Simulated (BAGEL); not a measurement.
# C4H6O2 (gamma-butyrolactone) at PBE0/cc-pVDZ (density fitting with cc-pvqz-jkfit)

What is the energy change on altering one bond length of C4H6O2 (gamma-butyrolactone) at PBE0/cc-pVDZ (density fitting with cc-pvqz-jkfit)? 

The calculation is run with BAGEL 1.2.2.

3 further runs of the same task are left out: 1 that didn't finish, 2 set aside as unsound or not needed. Runs told in other sessions of the task aren't counted.

## (1) The structure to begin with

C4H6O2 has 12 atoms, charge 0, and is taken as a singlet. SMILES: `O=C1CCCO1`. The shape is that of a PBE0-D4/def2-TZVP optimisation. This is one conformer, not always the lowest.

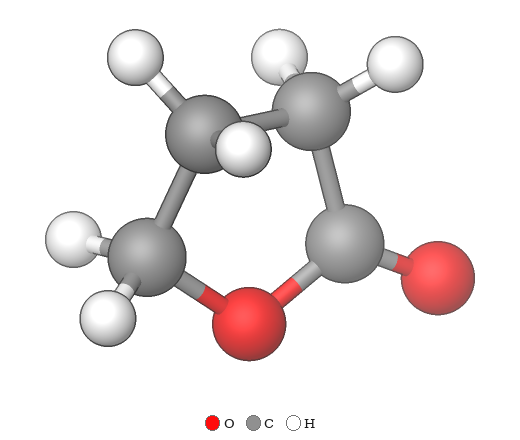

Viewed from a chosen angle; oxygen red, carbon grey, hydrogen white.

## (2) The energy at PBE0/cc-pVDZ (density fitting with cc-pvqz-jkfit)

dft.json

```json
{ "bagel": [

{
  "title": "molecule",
  "basis": "cc-pvdz.json",
  "df_basis": "cc-pvqz-jkfit",
  "angstrom": true,
  "geometry": [
    { "atom": "O", "xyz": [   -1.440210,   -0.707370,    2.069640 ] },
    { "atom": "C", "xyz": [   -0.866880,   -0.389070,    1.074120 ] },
    { "atom": "C", "xyz": [    0.613050,   -0.479620,    0.768280 ] },
    { "atom": "C", "xyz": [    0.783000,    0.434100,   -0.432930 ] },
    { "atom": "C", "xyz": [   -0.597980,    0.360380,   -1.073780 ] },
    { "atom": "O", "xyz": [   -1.509320,    0.126420,    0.000950 ] },
    { "atom": "H", "xyz": [    0.834950,   -1.524410,    0.528240 ] },
    { "atom": "H", "xyz": [    1.196220,   -0.211880,    1.647420 ] },
    { "atom": "H", "xyz": [    0.991940,    1.455610,   -0.107200 ] },
    { "atom": "H", "xyz": [    1.573870,    0.128000,   -1.117440 ] },
    { "atom": "H", "xyz": [   -0.676290,   -0.470800,   -1.782070 ] },
    { "atom": "H", "xyz": [   -0.902350,    1.278630,   -1.575250 ] }
  ]
},
{
  "title": "ks",
  "xc_func": "pbe0"
},
{
  "title": "print",
  "file": "orbitals.molden",
  "orbitals": true
}

]}
```

The basis set cc-pVDZ is read from a file made from the Basis Set Exchange's data (not shown).

On the command line:

```
$ BAGEL_NUM_THREADS=1 BAGEL dft.json > dft.out
```

Standard output:

```text
* using 1 threads per process

  ===============================================================
  ===============================================================

  *** Geometry ***

  { "atom" : "O", "xyz" : [     -2.721602,     -1.336736,      3.911053 ] },
  { "atom" : "C", "xyz" : [     -1.638166,     -0.735236,      2.029793 ] },
  { "atom" : "C", "xyz" : [      1.158497,     -0.906350,      1.451839 ] },
  { "atom" : "C", "xyz" : [      1.479656,      0.820330,     -0.818119 ] },
  { "atom" : "C", "xyz" : [     -1.130018,      0.681020,     -2.029150 ] },
  { "atom" : "O", "xyz" : [     -2.852201,      0.238899,      0.001795 ] },
  { "atom" : "H", "xyz" : [      1.577827,     -2.880717,      0.998229 ] },
  { "atom" : "H", "xyz" : [      2.260528,     -0.400395,      3.113173 ] },
  { "atom" : "H", "xyz" : [      1.874495,      2.750704,     -0.202579 ] },
  { "atom" : "H", "xyz" : [      2.974183,      0.241885,     -2.111656 ] },
  { "atom" : "H", "xyz" : [     -1.278003,     -0.889683,     -3.367624 ] },
  { "atom" : "H", "xyz" : [     -1.705194,      2.416261,     -2.976791 ] },

  Number of auxiliary basis functions:      942

  Since a DF basis is specified, we compute 2- and 3-index integrals:
    o Being stored without compression. Storage requirement is 0.098 GB

  Number of basis functions:      114
  Number of electrons      :       46

    * METHOD: MOLECULE                             1.30

  *** Kohn-Sham DFT ***

    * Removing 26549 points whose weight is below 1.00e-10
    * Grid points: 152323

  === Nuclear Repulsion ===
   242.0217485082

       - DIIS with orbital gradients will be used.

  === KS iteration (pbe0 / cc-pvdz.json) ===
      0       -257.43139290          0.11378554           1.00
      1       -215.55503140          0.16470181           0.92
      2       -204.13077600          0.15408113           0.95
      3       -264.93655393          0.13675233           0.92
      4       -290.98182158          0.10684230           0.95
      5       -305.04889279          0.03065232           0.92
      6       -305.70065964          0.02288665           0.95
      7       -306.08805399          0.01009150           0.92
      8       -306.16489423          0.00291247           0.95
      9       -306.16977703          0.00153325           0.92
     10       -306.17215350          0.00036999           0.95
     11       -306.17230477          0.00014280           0.92
     12       -306.17231794          0.00008471           0.94
     13       -306.17232467          0.00001086           0.93
     14       -306.17232479          0.00000295           0.94
     15       -306.17232480          0.00000072           0.94
     16       -306.17232480          0.00000051           0.94
     17       -306.17232480          0.00000007           0.93
     18       -306.17232480          0.00000002           0.94
     19       -306.17232480          0.00000001           0.93
     20       -306.17232480          0.00000000           0.93
    * SCF iteration converged.

    * Permanent dipole moment:
           (   -1.228286,    -0.282049,     1.147212) a.u.

    * METHOD: KS                                  21.11

    * METHOD: PRINT                                0.03

  ===============================================================
```

Wall time 23 s (1 thread of Arm Neoverse V1, shared host); peak memory 0.8 GiB.

## (3) The distorted shape at the same level

job.json

```json
{ "bagel": [

{
  "title": "molecule",
  "basis": "cc-pvdz.json",
  "df_basis": "cc-pvqz-jkfit",
  "angstrom": true,
  "geometry": [
    { "atom": "O", "xyz": [   -1.527694,   -0.747535,    1.937756 ] },
    { "atom": "C", "xyz": [   -0.954364,   -0.429235,    0.942236 ] },
    { "atom": "C", "xyz": [    0.525566,   -0.519785,    0.636396 ] },
    { "atom": "C", "xyz": [    0.695516,    0.393935,   -0.564814 ] },
    { "atom": "C", "xyz": [   -0.685464,    0.320215,   -1.205664 ] },
    { "atom": "O", "xyz": [   -1.596804,    0.086255,   -0.130934 ] },
    { "atom": "H", "xyz": [    0.747466,   -1.564575,    0.396356 ] },
    { "atom": "H", "xyz": [    1.196220,   -0.211880,    1.647420 ] },
    { "atom": "H", "xyz": [    0.904456,    1.415445,   -0.239084 ] },
    { "atom": "H", "xyz": [    1.486386,    0.087835,   -1.249324 ] },
    { "atom": "H", "xyz": [   -0.763774,   -0.510965,   -1.913954 ] },
    { "atom": "H", "xyz": [   -0.989834,    1.238465,   -1.707134 ] }
  ]
},
{ "title": "ks", "xc_func": "pbe0" },
{ "title": "print", "file": "orbitals.molden", "orbitals": true }

]}
```

The basis set cc-pVDZ is read from a file made from the Basis Set Exchange's data (not shown).

On the command line:

```
$ BAGEL_NUM_THREADS=1 BAGEL job.json > job.out
```

Standard output:

```text
* using 1 threads per process

  ===============================================================
  ===============================================================

  *** Geometry ***

  { "atom" : "O", "xyz" : [     -2.886923,     -1.412636,      3.661828 ] },
  { "atom" : "C", "xyz" : [     -1.803487,     -0.811137,      1.780568 ] },
  { "atom" : "C", "xyz" : [      0.993176,     -0.982251,      1.202614 ] },
  { "atom" : "C", "xyz" : [      1.314335,      0.744429,     -1.067344 ] },
  { "atom" : "C", "xyz" : [     -1.295339,      0.605119,     -2.278375 ] },
  { "atom" : "O", "xyz" : [     -3.017522,      0.162998,     -0.247429 ] },
  { "atom" : "H", "xyz" : [      1.412506,     -2.956618,      0.749004 ] },
  { "atom" : "H", "xyz" : [      2.260528,     -0.400395,      3.113173 ] },
  { "atom" : "H", "xyz" : [      1.709174,      2.674803,     -0.451803 ] },
  { "atom" : "H", "xyz" : [      2.808862,      0.165984,     -2.360880 ] },
  { "atom" : "H", "xyz" : [     -1.443324,     -0.965584,     -3.616849 ] },
  { "atom" : "H", "xyz" : [     -1.870515,      2.340360,     -3.226016 ] },

  Number of auxiliary basis functions:      942

  Since a DF basis is specified, we compute 2- and 3-index integrals:
    o Being stored without compression. Storage requirement is 0.098 GB

  Number of basis functions:      114
  Number of electrons      :       46

    * METHOD: MOLECULE                             1.32

  *** Kohn-Sham DFT ***

    * Removing 26346 points whose weight is below 1.00e-10
    * Grid points: 152526

  === Nuclear Repulsion ===
   241.2960033674

       - DIIS with orbital gradients will be used.

  === KS iteration (pbe0 / cc-pvdz.json) ===
      0       -257.51604540          0.11336813           0.96
      1       -216.16262108          0.16354040           0.93
      2       -204.59151718          0.15286640           0.92
      3       -264.06358794          0.13815106           0.92
      4       -290.47876356          0.10859644           0.94
      5       -304.98741788          0.03060285           0.89
      6       -305.67712327          0.02304742           0.94
      7       -306.05514851          0.01114758           0.91
      8       -306.15253801          0.00293320           0.94
      9       -306.15765231          0.00174257           0.91
     10       -306.16087167          0.00036502           0.93
     11       -306.16102323          0.00011920           0.92
     12       -306.16102839          0.00008569           0.95
     13       -306.16103543          0.00000880           0.93
     14       -306.16103551          0.00000309           0.94
     15       -306.16103552          0.00000094           0.93
     16       -306.16103552          0.00000065           0.94
     17       -306.16103552          0.00000012           0.93
     18       -306.16103552          0.00000003           0.94
     19       -306.16103552          0.00000002           0.93
     20       -306.16103552          0.00000000           0.94
    * SCF iteration converged.

    * Permanent dipole moment:
           (   -1.213289,    -0.287551,     1.168970) a.u.

    * METHOD: KS                                  20.87

    * METHOD: PRINT                                0.03

  ===============================================================
```

Run time: 23 s. Hardware: 1 thread of Arm Neoverse V1, shared host; peak memory 0.8 GiB.

## (4) What came out

Level: PBE0/cc-pVDZ (density fitting with cc-pvqz-jkfit).

| quantity | value |
| --- | --- |
| first shape: total energy | -306.17232 Eh |
| first shape: dipole moment | 4.33 D |
| first shape: HOMO energy | -7.55 eV |
| first shape: LUMO energy | 0.62 eV |
| first shape: HOMO–LUMO gap | 8.17 eV |
| distorted shape: total energy | -306.16104 Eh |
| distorted shape: dipole moment | 4.34 D |
| distorted shape: HOMO energy | -7.55 eV |
| distorted shape: LUMO energy | 0.49 eV |
| distorted shape: HOMO–LUMO gap | 8.04 eV |
| energy change with the C3–H8 bond stretched from 1.088 to 1.252 Å | 0.307 eV |

What this shows: With the C3–H8 bond stretched from 1.088 to 1.252 Å the energy rises by 0.31 eV (29.6 kJ/mol). The first shape isn't relaxed at this level, so the change isn't measured from a minimum.
